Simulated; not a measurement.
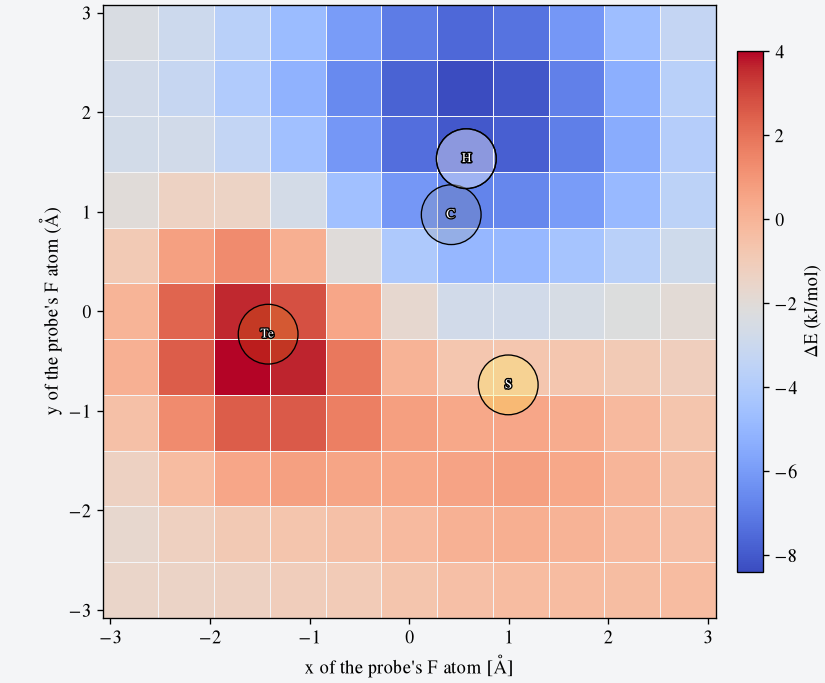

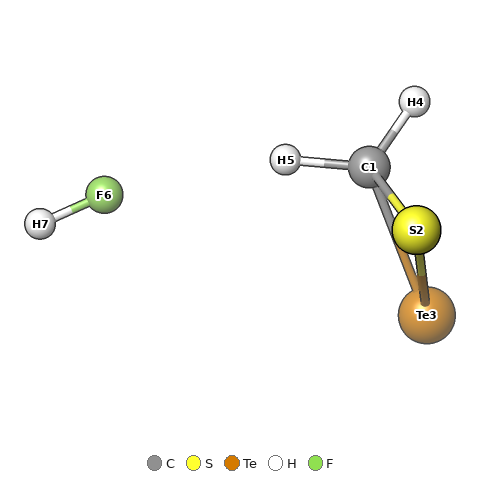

Energy landscape of CH₂STe (SMILES C1S[Te]1) with the probe HF. The probe is moved over a plane parallel to the molecule's main plane, 3.24 Å above it. First axis: x of the probe's F atom. Second axis: y of the probe's F atom. Nothing is relaxed (molecule and probe rigid, the probe upright with F nearest the plane). Grid: 11 × 11 points. Points are written as (first, second). All energies are given in kJ/mol relative to molecule and probe far apart, each relaxed in its own basis (no counterpoise correction). Theory: RKS PBE-D4/def2-SVPD.

In the figure: one coloured cell a grid point, labelled circles for the molecule's atoms, projected on the plane. The second picture is the structure at the lowest point.

Q: Where are the wells?

A: The lowest grid point is at (0.56 Å, 2.24 Å), −8.4 kJ/mol from molecule and probe far apart, each relaxed in its own basis (no counterpoise correction). No other kind of well shows on this grid. The highest grid point, (−1.68 Å, −0.56 Å), lies 12.4 kJ/mol above the lowest. Fitted over the points near the minimum, the curvatures are about 0.034 and 0.04 eV/Å² along the soft and the stiff direction.

Grid values (kJ/mol):

| y of the probe's F atom ↓, x of the probe's F atom → | −2.80 | −2.24 | −1.68 | −1.12 | −0.56 | 0.00 | 0.56 | 1.12 | 1.68 | 2.24 | 2.80 |
| --- | --- | --- | --- | --- | --- | --- | --- | --- | --- | --- | --- |
| 2.80 | −2.4 | −2.9 | −3.7 | −4.8 | −6.0 | −7.0 | −7.6 | −7.2 | −6.1 | −4.7 | −3.3 |
| 2.24 | −2.7 | −3.2 | −4.0 | −5.2 | −6.6 | −7.7 | −8.4 | −8.1 | −6.9 | −5.3 | −3.7 |
| 1.68 | −2.7 | −2.8 | −3.3 | −4.6 | −6.1 | −7.4 | −8.1 | −7.9 | −6.9 | −5.4 | −3.8 |
| 1.12 | −2.0 | −1.4 | −1.4 | −2.7 | −4.6 | −6.1 | −6.8 | −6.7 | −6.0 | −4.9 | −3.6 |
| 0.56 | −0.9 | 0.7 | 1.3 | 0.2 | −2.1 | −4.1 | −5.0 | −4.9 | −4.4 | −3.7 | −2.8 |
| 0.00 | 0.0 | 2.3 | 3.6 | 2.8 | 0.5 | −1.7 | −2.8 | −2.8 | −2.5 | −2.2 | −1.9 |
| −0.56 | 0.1 | 2.5 | 4.0 | 3.7 | 1.9 | 0.1 | −0.7 | −0.7 | −0.7 | −0.9 | −1.1 |
| −1.12 | −0.5 | 1.3 | 2.6 | 2.6 | 1.7 | 0.8 | 0.5 | 0.5 | 0.3 | −0.2 | −0.7 |
| −1.68 | −1.3 | −0.3 | 0.5 | 0.7 | 0.5 | 0.4 | 0.6 | 0.7 | 0.5 | 0.0 | −0.5 |
| −2.24 | −1.7 | −1.2 | −0.9 | −0.7 | −0.5 | −0.2 | 0.1 | 0.2 | 0.1 | −0.2 | −0.4 |
| −2.80 | −1.6 | −1.4 | −1.3 | −1.1 | −0.9 | −0.7 | −0.4 | −0.3 | −0.3 | −0.3 | −0.3 |

Each point was launched as `dft run input.yaml --threads 1 --pin off --max-ram 2560MiB --backend cpu --events-out ev --progress --plain --runs-dir out`. Time for the 121 points that were run: 12 min on 1 thread of Arm Neoverse V1 (shared host).
